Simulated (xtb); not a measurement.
**C3H7SSe− (SMILES CSC(C)[Se-]) at GFN0-xTB**

Aim: the vertical singlet–triplet gap of C3H7SSe− at GFN0-xTB, from 2 runs. 

The calculation is run with xtb 6.7.1.

3 further runs of the same task are left out: 3 set aside as unsound or not needed.

**1. The system as given**

C3H7SSe− has 12 atoms, charge -1, and is taken as a singlet. As SMILES, `CSC(C)[Se-]`. The shape comes from GFN2-xTB, which is rough for such elements, and wasn't checked as a minimum. This is one conformer, not always the lowest.

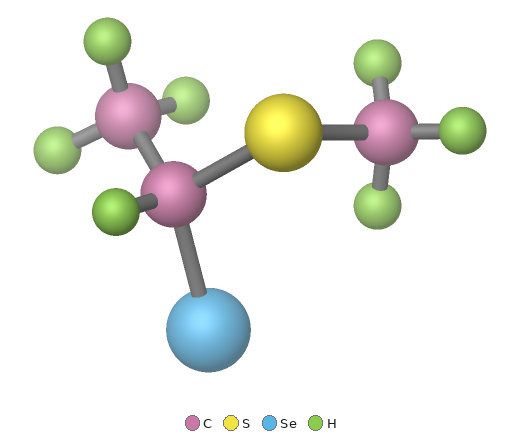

The structure, seen from a chosen angle (carbon pink, sulfur yellow, selenium blue, hydrogen green).

**2. Energy and forces at GFN0-xTB**

The input, coord:

```
$coord angs
    -1.8487100    -0.0343900     0.3088000  C
    -0.4653300    -0.1054600     1.4716700  S
     0.9067500     0.4815900     0.4037200  C
     1.2932700    -0.5963200    -0.5840400  C
     0.5696300     2.1849800    -0.4978900  Se
    -1.6967700     0.8469800    -0.3119900  H
    -1.8800500    -0.9373900    -0.2971300  H
    -2.7618300     0.0655000     0.8871900  H
     1.7115500     0.6617500     1.1197200  H
     2.1811000    -0.2806800    -1.1311100  H
     0.4905100    -0.7515200    -1.3035200  H
     1.4998900    -1.5350400    -0.0654200  H
$end
```

Started as:

```bash
$ xtb --gfn 0 --json --chrg -1 --uhf 0 --grad -P 1 -- coord > coord.out
```

The program printed:

```text
* xtb version 6.7.1
   ID    Z sym.   atoms
    1    6 C      1, 3, 4
    2   16 S      2
    3   34 Se     5
    4    1 H      6-12

           -------------------------------------------------
          |                Calculation Setup                |
           -------------------------------------------------

          program call               : xtb --gfn 0 --json --chrg -1 --uhf 0 --grad -P 1 -- coord
          coordinate file            : coord
          omp threads                :                     1

           -------------------------------------------------
          |                 G F N 0 - x T B                 |
           -------------------------------------------------

      * Hamiltonian:
        H0-scaling (s, p, d)           2.000000    2.486800    2.270000
        zeta-weighting                 1.000000
      * Dispersion:
        s8                             2.850000
        a1                             0.800000
        a2                             4.600000
        s9                             0.000000
      * Repulsion:
        kExp                           1.500000
        rExp                           1.000000
      * Coulomb:
        alpha                          0.000000
        third order                    atomic
        anisotropic                    false
      * Polar bond correction:
        rad-shift                      0.053700
        strength                      -0.012900
        en-exp                         3.484700
        en-scale                       0.509700

          ...................................................
          :                      SETUP                      :
          :.................................................:
          :  # basis functions                  46          :
          :  # atomic orbitals                  44          :
          :  # shells                           26          :
          :  # electrons                        32          :
          :  electronic temp.          300.0000000     K    :
          :  accuracy                    1.0000000          :
          :  -> integral cutoff          0.2500000E+02      :
          :  -> integral neglect         0.1000000E-07      :
          ...................................................
  Checking positiv definite overlap ...  done.

         #    Occupation            Energy/Eh            Energy/eV
      -------------------------------------------------------------
         1        2.0000           -0.7599360             -20.6789
       ...           ...                  ...                  ...
        10        2.0000           -0.5122309             -13.9385
        11        2.0000           -0.4853924             -13.2082
        12        2.0000           -0.4751465             -12.9294
        13        2.0000           -0.4542692             -12.3613
        14        2.0000           -0.3968328             -10.7984
        15        2.0000           -0.3946573             -10.7392
        16        2.0000           -0.3930037             -10.6942 (HOMO)
        17                         -0.2425384              -6.5998 (LUMO)
        18                         -0.2109276              -5.7396
        19                         -0.1748044              -4.7567
        20                         -0.1460380              -3.9739
        21                         -0.1176552              -3.2016
       ...                                ...                  ...
        44                          0.4631061              12.6018
      -------------------------------------------------------------
                  HL-Gap            0.1504653 Eh            4.0944 eV
             Fermi-level            0.0000000 Eh            0.0000 eV

 EHT (total)                   0 d,  0 h,  0 min,  0.004 sec
 EHT setup                      ...        0 min,  0.000 sec (  2.123%)
 Coordination number            ...        0 min,  0.000 sec (  1.019%)
 EEQ model density              ...        0 min,  0.000 sec (  1.084%)
 D4 Dispersion                  ...        0 min,  0.000 sec (  4.084%)
 Integral evaluation            ...        0 min,  0.001 sec ( 29.696%)
 Cholesky factorization         ...        0 min,  0.000 sec (  1.442%)
 Zeroth order Hamiltonian       ...        0 min,  0.000 sec ( 10.881%)
 Gradient calculation           ...        0 min,  0.002 sec ( 47.287%)

         :::::::::::::::::::::::::::::::::::::::::::::::::::::
         ::                     SUMMARY                     ::
         :::::::::::::::::::::::::::::::::::::::::::::::::::::
         :: total energy             -18.199793729981 Eh    ::
         :: gradient norm              0.040780411767 Eh/a0 ::
         :: HOMO-LUMO gap              4.094368962289 eV    ::
         ::.................................................::
         :: H0 energy                -17.193094438776 Eh    ::
         :: repulsion energy           0.166618841508 Eh    ::
         :: electrostat energy        -1.169053859942 Eh    ::
         :: -> Gsolv                   0.000000000000 Eh    ::
         ::    -> Gsasa                0.000000000000 Eh    ::
         ::    -> Gshift               0.000000000000 Eh    ::
         :: dispersion energy         -0.004264272771 Eh    ::
         :: short-range corr.          0.000000000000 Eh    ::
         :: add. restraining           0.000000000000 Eh    ::
         :: total charge              -1.000000000000 e     ::
         :::::::::::::::::::::::::::::::::::::::::::::::::::::

           -------------------------------------------------
          |                Property Printout                |
           -------------------------------------------------

    * Orbital Energies and Occupations

         #    Occupation            Energy/Eh            Energy/eV
      -------------------------------------------------------------
         1        2.0000           -0.7599360             -20.6789
       ...           ...                  ...                  ...
         4        2.0000           -0.6197198             -16.8634
         5        2.0000           -0.5865232             -15.9601
         6        2.0000           -0.5474459             -14.8968
         7        2.0000           -0.5367397             -14.6054
         8        2.0000           -0.5345941             -14.5470
         9        2.0000           -0.5258646             -14.3095
        10        2.0000           -0.5122309             -13.9385
        11        2.0000           -0.4853924             -13.2082
        12        2.0000           -0.4751465             -12.9294
        13        2.0000           -0.4542692             -12.3613
        14        2.0000           -0.3968328             -10.7984
        15        2.0000           -0.3946573             -10.7392
        16        2.0000           -0.3930037             -10.6942 (HOMO)
        17                         -0.2425384              -6.5998 (LUMO)
        18                         -0.2109276              -5.7396
        19                         -0.1748044              -4.7567
        20                         -0.1460380              -3.9739
        21                         -0.1176552              -3.2016
        22                         -0.1046753              -2.8484
        23                         -0.0985124              -2.6807
        24                         -0.0899433              -2.4475
        25                         -0.0837585              -2.2792
        26                         -0.0698466              -1.9006
        27                         -0.0361621              -0.9840
       ...                                ...                  ...
        44                          0.4631061              12.6018
      -------------------------------------------------------------
                  HL-Gap            0.1504653 Eh            4.0944 eV
             Fermi-level            0.0000000 Eh            0.0000 eV

     #   Z          covCN         q      C6AA      α(0)
     1   6 C        3.745    -0.355    31.440     8.094
     2  16 S        2.060    -0.143   144.452    20.264
     3   6 C        3.835     0.183    19.798     6.408
     4   6 C        3.827    -0.368    31.704     8.110
     5  34 Se       1.089    -0.590   245.366    27.462
     6   1 H        0.925     0.114     1.666     2.018
     7   1 H        0.925     0.039     2.463     2.454
     8   1 H        0.925     0.021     2.720     2.579
     9   1 H        0.925    -0.039     3.832     3.061
    10   1 H        0.925     0.045     2.382     2.414
    11   1 H        0.925     0.072     2.059     2.244
    12   1 H        0.924     0.021     2.717     2.578

 Mol. C6AA /au·bohr⁶  :       2949.827248
 Mol. C8AA /au·bohr⁸  :     114411.719258
 Mol. α(0) /au        :         87.687339

Wiberg/Mayer (AO) data.
largest (>0.10) Wiberg bond orders for each atom

 ---------------------------------------------------------------------------
     #   Z sym  total        # sym  WBO       # sym  WBO       # sym  WBO
 ---------------------------------------------------------------------------
     1   6 C    3.971 --     2 S    1.010     7 H    0.980     8 H    0.976
                             6 H    0.963
     2  16 S    2.104 --     1 C    1.010     3 C    0.974
     3   6 C    3.962 --     4 C    1.010     5 Se   1.007     2 S    0.974
                             9 H    0.959
     4   6 C    3.981 --     3 C    1.010    11 H    0.977    10 H    0.977
                            12 H    0.976
     5  34 Se   1.184 --     3 C    1.007
     6   1 H    0.990 --     1 C    0.963
     7   1 H    0.988 --     1 C    0.980
     8   1 H    0.982 --     1 C    0.976
     9   1 H    0.983 --     3 C    0.959
    10   1 H    0.983 --     4 C    0.977
    11   1 H    0.980 --     4 C    0.977
    12   1 H    0.985 --     4 C    0.976
 ---------------------------------------------------------------------------

Topologies differ in total number of bonds
Writing topology from bond orders to xtbtopo.mol

 dipole moment from electron density (au)
     X       Y       Z
  -1.0211  -4.3601   0.3931  total (Debye):   11.426

           -------------------------------------------------
          | TOTAL ENERGY              -18.199793729981 Eh   |
          | GRADIENT NORM               0.040780411767 Eh/α |
          | HOMO-LUMO GAP               4.094368962289 eV   |
           -------------------------------------------------

------------------------------------------------------------------------
------------------------------------------------------------------------
 total:
 * wall-time:     0 d,  0 h,  0 min,  0.015 sec
 *  cpu-time:     0 d,  0 h,  0 min,  0.015 sec
 * ratio c/w:     1.000 speedup
 SCF:
 * wall-time:     0 d,  0 h,  0 min,  0.004 sec
 *  cpu-time:     0 d,  0 h,  0 min,  0.004 sec
 * ratio c/w:     0.999 speedup
```

Standard error:

```text
normal termination of xtb
```

Wall time 0.04 s (1 thread of Intel Xeon Platinum 8488C (Sapphire Rapids), shared host).

[end of part 1 of 2]
